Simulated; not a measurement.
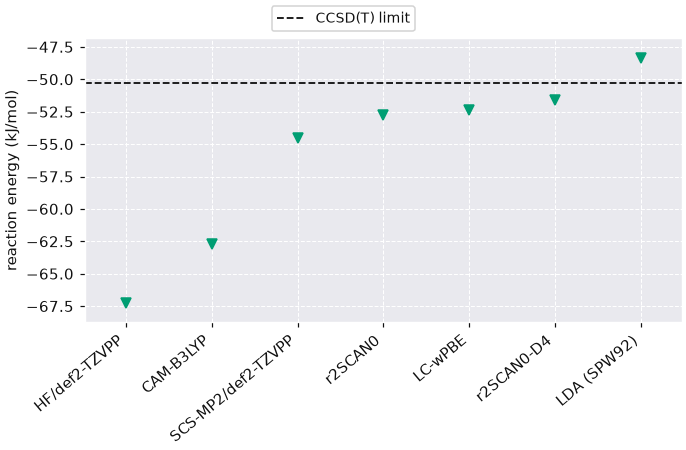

Electronic reaction energy of CH₄ClFOSi (C[Si](O)(F)Cl) + HF (F) → CH₄F₂OSi (C[Si](O)(F)F) + HCl (Cl) (SMILES in brackets) at several levels (functionals in def2-TZVPP unless a basis is named), isolated molecules at PBE0-D4 triple-zeta geometries, minima by their frequencies, no zero-point or thermal terms. The line is frozen-core CCSD(T) at the basis limit (MP2 extrapolated from triple and quadruple zeta, plus CCSD(T) less MP2 in a smaller set). No dispersion term is added to CAM-B3LYP, r2SCAN0 and LC-wPBE. The distance of SCS-MP2/def2-TZVPP to the limit includes basis error. The limit lies 4.5 kJ/mol from CCSD(T)/def2-TZVPP, so the line itself is uncertain by a part of that.

### What range do the values span, the line included?

From −67.2 kJ/mol (HF/def2-TZVPP) to −48.3 kJ/mol (LDA (SPW92)).

### What do zero-point energy and temperature add?

Zero-point change −3.8 kJ/mol; at 298.15 K and 1 bar the CCSD(T) limit plus thermal terms gives an enthalpy of reaction of −54.9 and a free energy of −55.6 kJ/mol (harmonic PBE0-D4 modes, ideal gas).
